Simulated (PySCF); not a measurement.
# N2Nd2 (Nd2(N)2): the cost of one run

Computed with PySCF 2.14.0. Level: PBE, Nd lcecp-1-SVP with ECP49, N def2-SVP; scalar-relativistic core potentials, no spin–orbit coupling.

2 further runs of the same task are left out: 2 for a known fault of the program.

## 1. The system as given

4 atoms, charge 0, spin multiplicity 1.

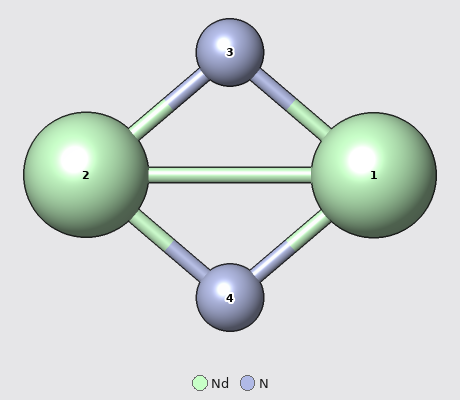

Start geometry, drawn with neodymium light green, nitrogen light blue; atoms are numbered from 1 in the order of the file.

Coordinates:

```xyz
4
charge 0, multiplicity 1
Nd    0.0000    0.0000    1.6879
Nd    0.0000    0.0000   -1.6879
N     1.4434    0.0000    0.0000
N    -1.4434    0.0000    0.0000
```

Formal oxidation states: Nd +3. Each metal's 3 4f electrons lie in its core potential, so multiplicities, spins and levels count the valence alone.

## 2. SCF at the start, singlet

Contents of run.py (the lines that set the calculation):

```python
mol = gto.M(atom='''
Nd     0.00000     0.00000     1.68790
Nd     0.00000     0.00000    -1.68790
N      1.44340     0.00000     0.00000
N     -1.44340     0.00000     0.00000''',
    basis={'Nd': 'lcecp-1-SVP', 'N': 'def2-SVP'},
    ecp={'Nd': 'lcecp-1-SVP'},
    charge=0, spin=0)
mf = dft.RKS(mol, xc='PBE')
mf.grids.atom_grid = (50, 194)  # f atoms: unpruned, at least (60, 302)
mf = mf.density_fit()  # fitting sets: Nd AutoAux, N def2-universal-JKFIT
mf.conv_tol = 1e-08; mf.max_cycle = 55
mf.kernel(dm0)  # dm0: free metal ions and neutral atoms
```

Command:

```console
$ OMP_NUM_THREADS=2 python run.py
```

**Question.** How long does this run take on 2 threads of AMD EPYC (Zen 3), shared host, and how much memory does it need?

About 19 s, with a peak of 0.5 GiB.
